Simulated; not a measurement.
**CH₆BNSi (SMILES CN1B[SiH2]1): density, localisation and related maps**

```yaml
atoms:
  - { symbol: C, position_ang: [0.0844, 1.4443, 0.0636] }
  - { symbol: N, position_ang: [-0.0321, 0.0143, 0.1588] }
  - { symbol: B, position_ang: [-0.3393, -0.9440, 1.0951] }
  - { symbol: Si, position_ang: [0.0920, -1.5228, -0.6883] }
  - { symbol: H, position_ang: [-0.6139, 1.8358, -0.6809] }
  - { symbol: H, position_ang: [1.0944, 1.7256, -0.2460] }
  - { symbol: H, position_ang: [-0.1309, 1.9114, 1.0273] }
  - { symbol: H, position_ang: [-0.6412, -0.9469, 2.2450] }
  - { symbol: H, position_ang: [-0.8859, -1.7095, -1.7934] }
  - { symbol: H, position_ang: [1.4555, -1.8592, -1.1783] }
```

Geometry: PBE0-D4/def2-TZVP.

Level of theory: RKS PBE0-D4/def2-TZVPP.

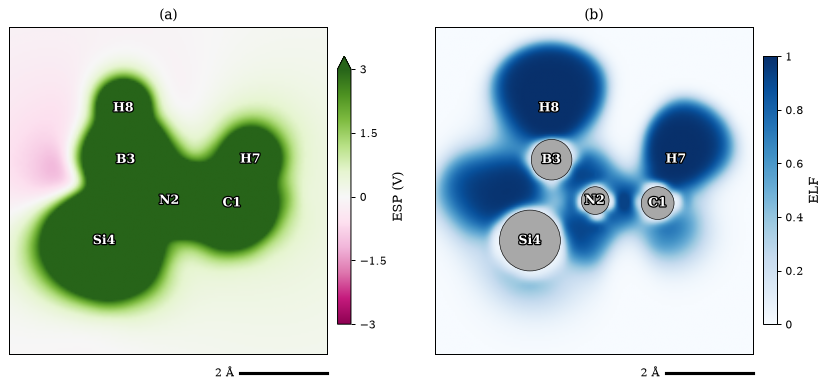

Figure 1. (a) electrostatic potential; (b) ELF on the plane of atoms B3, N2 and Si4. Grey discs cover the atomic cores in the ELF map.

**Interpret the plot.**

The plane passes through C, N, B, Si and H nuclei.
B–N (1.37 Å): the ELF peaks at about 0.90 between the atoms (a polar covalent bond).
C–N (1.44 Å): the ELF peaks at about 0.95 between the atoms (a covalent bond).
Si–N (1.76 Å): the ELF peaks at about 0.85 between the atoms (a polar covalent bond).
Si–B (1.92 Å): the ELF peaks at about 0.70 between the atoms.
C–H (1.09 Å): the ELF climbs to about 1 towards the hydrogen, as it does in any bond to H (a covalent bond by its length).
In this plane, outside the dense part of the molecule, the potential is most negative (−1.1 V) near H8.

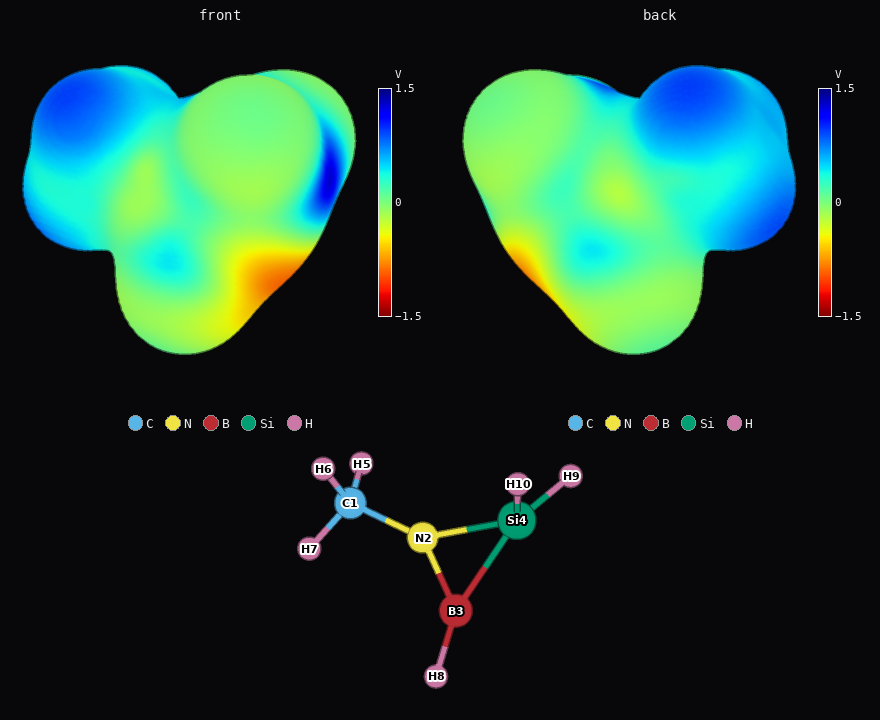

Figure 2. The electrostatic potential painted on the density surface at 0.002 e/bohr³, seen from the front and from behind; the colour scale runs from red (negative) to blue (positive). The bare structure is drawn below in the same view.

**Where is the surface potential most negative and most positive?**

The most negative region (about −0.9 V) lies over H8, the most positive (about +1.2 V) over Si4.

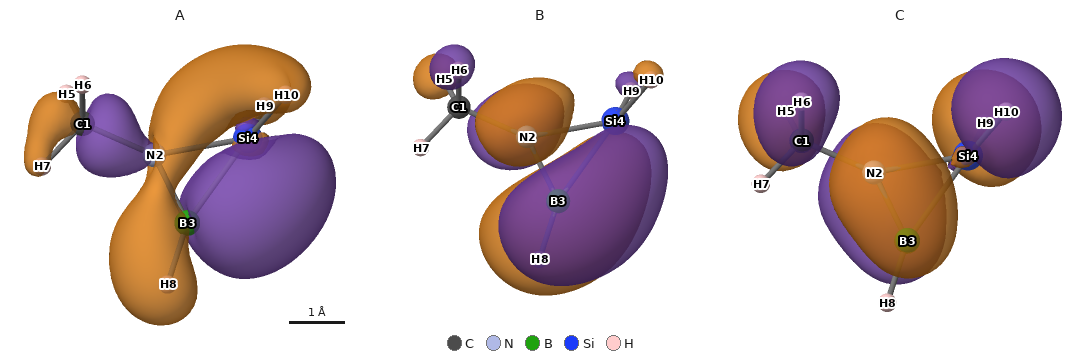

Figure 3. Three frontier orbitals at ±0.08 Å⁻³ᐟ² (orange and purple are the two phases), in no order.

**Order the three orbitals by energy and name them.**

C is the HOMO−1 (−8.04 eV). It lies mainly on N2 (about 35 %), Si4 (about 15 %), B3 (about 15 %), H9 (about 10 %), H10 (about 10 %) and C1 (about 10 %). A is the HOMO (−6.98 eV). It lies mainly on Si4 (about 40 %), B3 (about 30 %) and N2 (about 10 %). B is the LUMO (−0.22 eV). By Hirshfeld shares it lies mainly on B3 (about 50 %), N2 (about 20 %), Si4 (about 15 %) and H8 (about 10 %).

**What is the HOMO–LUMO gap?**

6.76 eV between the orbital energies.

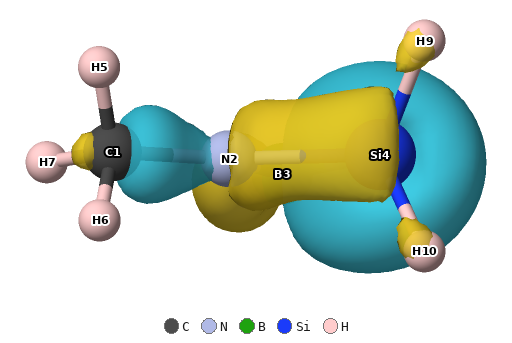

Figure 4. The HOMO at ±0.15 Å⁻³ᐟ² (yellow and cyan are the two phases), seen from one side.

**Where does this orbital lie, and at what energy?**

It lies mainly on Si4 (about 40 %), B3 (about 30 %) and N2 (about 10 %). Its energy is −6.98 eV.

The PBE0-D4/def2-TZVPP single point behind this (10 atoms in its input) took 2.8 s of wall time on 2 threads of Arm Neoverse V2. The command was `dft run in.yaml --threads 2 --pin off --events-out ev --progress --plain --max-ram 4352MiB`. The host was shared with other jobs. The program was a development build.
